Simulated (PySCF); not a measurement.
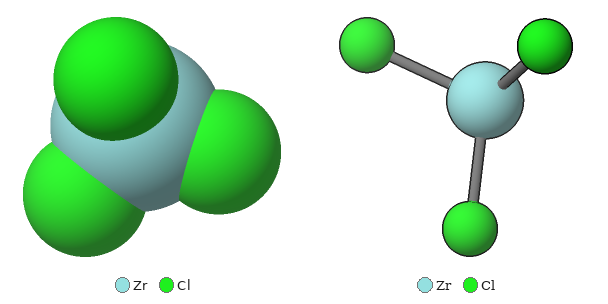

Two views of one molecule.

State: charge +1, singlet. The computed structure is the end point of a PBE0/def2-SVP with core potentials optimisation.

Question: Which formula does it have?

Answer: ZrCl3(+), 4 atoms: 1 zirconium and 3 chlorine.

Question: How many sets of symmetry-equivalent atoms are there?

Answer: 2: 1 Zr, 3 Cl.

Question: What is the point group of this geometry?

Answer: C3v.

Question: Count the bonded pairs by element.

Answer: 3 Cl–Zr. Sticks follow a distance rule.

More results for the same structure follow; atom numbers are the same in all pictures, views and colours differ.

## Thermal motion

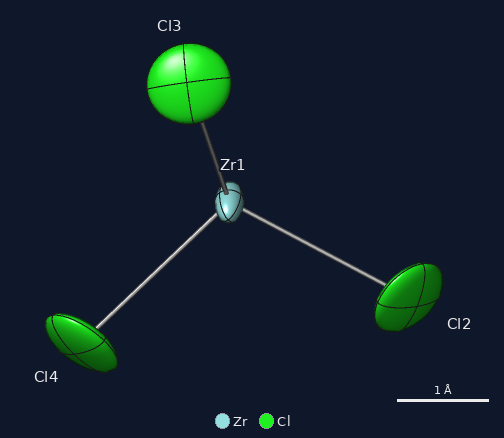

Displacement ellipsoids at the 50 % level, enlarged 3 times, from the internal vibrations of the free molecule (harmonic, no overall translation or rotation; no half-axis is drawn under 0.075 Å). Vibrations computed with RKS-based PBE0, Zr def2-SVP with ECP28, Cl def2-SVP; scalar-relativistic core potentials; density fitting (PySCF 2.14.0). Temperature: 400 K.

Give the displacement parameters, one line for each set of equivalent atoms.

```json
{"atom": "Zr1", "U_eq (Å²)": "0.0027", "rms amplitudes (Å)": "0.035, 0.035, 0.074"}
{"atom": "Cl2, Cl3, Cl4", "U_eq (Å²)": "0.0070", "rms amplitudes (Å)": "0.035, 0.097, 0.102"}
```

## Electronic properties

Properties computed with RKS-based PBE0, Zr def2-SVP with ECP28, Cl def2-SVP; scalar-relativistic core potentials; density fitting (PySCF 2.14.0).

Question: What is the HOMO energy (Kohn–Sham orbital)?

Answer: −14.72 eV.

Question: Give the HOMO–LUMO gap at this level.

Answer: 5.54 eV.

Question: What is the harmonic zero-point energy?

Answer: 10.2 kJ/mol.

Question: Estimate the mean static polarisability.

Answer: 59.5 bohr³.

## Charges

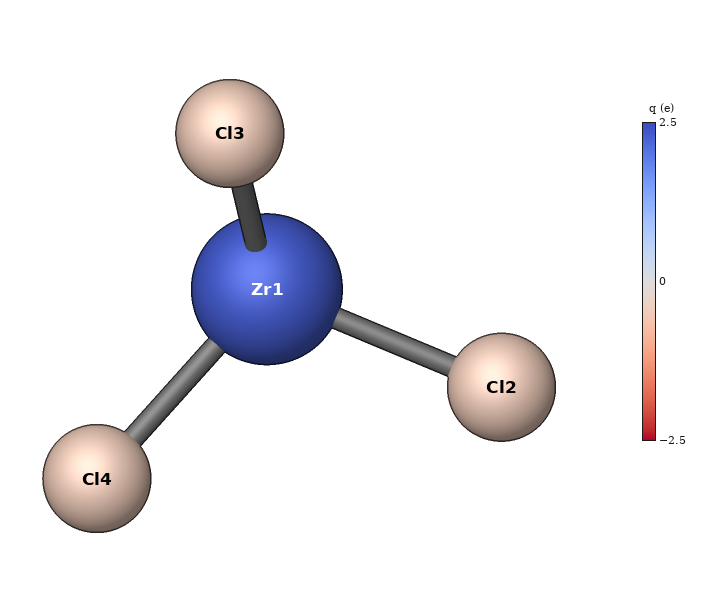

Atoms are coloured by their atomic polar tensor charges. Properties computed with RKS-based PBE0, Zr def2-SVP with ECP28, Cl def2-SVP; scalar-relativistic core potentials; density fitting (PySCF 2.14.0).

Give the atomic polar tensor charges atom by atom.

```
atom  value (e)
 Zr1       2.29
 Cl2      −0.43
 Cl3      −0.43
 Cl4      −0.43
```

The search tried a few shapes and spins; others may lie lower.

The PySCF run behind this (4 atoms in its input) took 84 s of wall time on 2 threads (processor not recorded).
